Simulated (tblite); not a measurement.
## Frequency calculation, with input and output: C3H8BN2Si

System: C3H8BN2Si, multiplicity 2, SMILES CB(C)N[SiH]C#N.
Method: GFN2-xTB harmonic vibrations, gas phase (tblite 0.8.0).

It belongs to a series of runs on one base structure; here: H removed from Si.

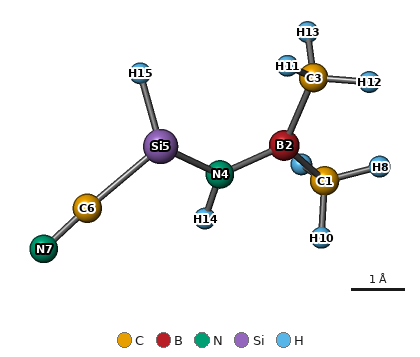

The structure (ball-and-stick view, seen at a tilt; atoms are numbered from 1 in the order of the input).

Input:
```
{"job": {"kind": "ir", "xc": "GFN2-xTB", "basis": "xTB"}, "charge": 0, "multiplicity": 2}
C     -1.791092    -1.107649    -0.607896
B     -0.706315    -0.010951    -0.238573
C     -1.119244     1.482954     0.084579
N      0.647230    -0.396137    -0.163877
Si     2.052546     0.504816     0.300935
C      3.527986    -0.574115     0.165854
N      4.505727    -1.153273    -0.035026
H     -2.728608    -0.681016    -0.955008
H     -2.025668    -1.709187     0.270726
H     -1.439369    -1.801138    -1.370439
H     -0.276182     2.171640     0.102158
H     -1.840656     1.864138    -0.635244
H     -1.605125     1.540646     1.058312
H      0.842514    -1.359699    -0.406592
H      1.951841     1.236960     1.551758
```

The first line tells a small driver script what to run in tblite; the rest is the geometry in Å.

Launched with:
```bash
OMP_NUM_THREADS=1 python <driver script> task.json out
```

Output:
```
mode    cm-1     km/mol
  1     -37.9      0.54
  2      24.1      2.85
  3      38.9      5.43
  4      80.0     11.65
  5     118.5      0.35
  6     169.0      1.10
  7     265.5      3.54
  8     279.0     10.37
  9     329.1      2.62
 10     355.3      0.52
 11     387.8      0.60
 12     412.3     31.35
 13     583.7     70.08
 14     627.6     75.20
 15     677.1     19.92
 16     704.7     36.82
 17     766.1      6.61
 18     833.6     26.95
 19     857.6      8.69
 20     900.6    123.92
 21     956.6     30.75
 22    1104.3     61.67
 23    1250.9     77.12
 24    1337.7    646.99
 25    1391.0     40.96
 26    1398.6      5.48
 27    1491.9      0.20
 28    1499.2      0.97
 29    1499.9      0.95
 30    1507.2      1.96
 31    2238.4    396.19
 32    2341.0    241.77
 33    2997.7     22.13
 34    3004.7     50.38
 35    3011.5     60.84
 36    3016.1     31.84
 37    3030.7     14.68
 38    3042.8     50.31
 39    3394.8      0.62
```

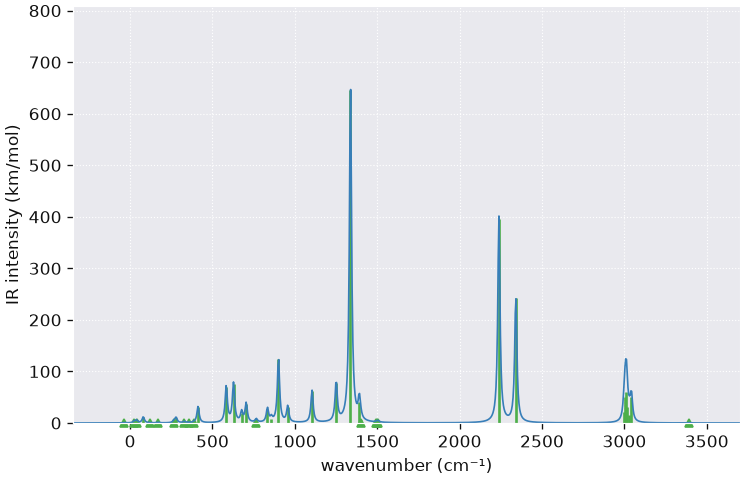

Harmonic infrared spectrum, unscaled: sticks (degenerate modes added up, dark ones marked on the axis) with a Lorentzian envelope of 16 cm⁻¹ full width, scaled to the tallest stick; imaginary modes are drawn at negative wavenumbers. 39 modes from 38i to 3395 cm⁻¹, 1 imaginary beyond 8i (38i cm⁻¹): not a clean minimum; so soft a mode can be a shallow saddle, an incomplete relaxation or noise of the force constants. The strongest line is at 1338 cm⁻¹ (647 km/mol).

Summary:

- outcome: converged
- total energy: −523.7887 eV
- zero-point energy: 68.5130 kcal/mol
- hardware: 1 CPU thread, shared host
- peak memory: 0.18 GiB

Timing: the GFN2-xTB harmonic vibrations run behind this (15 atoms in its input) took 0.47 s (wall time) on one thread of Arm Neoverse V1. The machine was shared with other jobs.
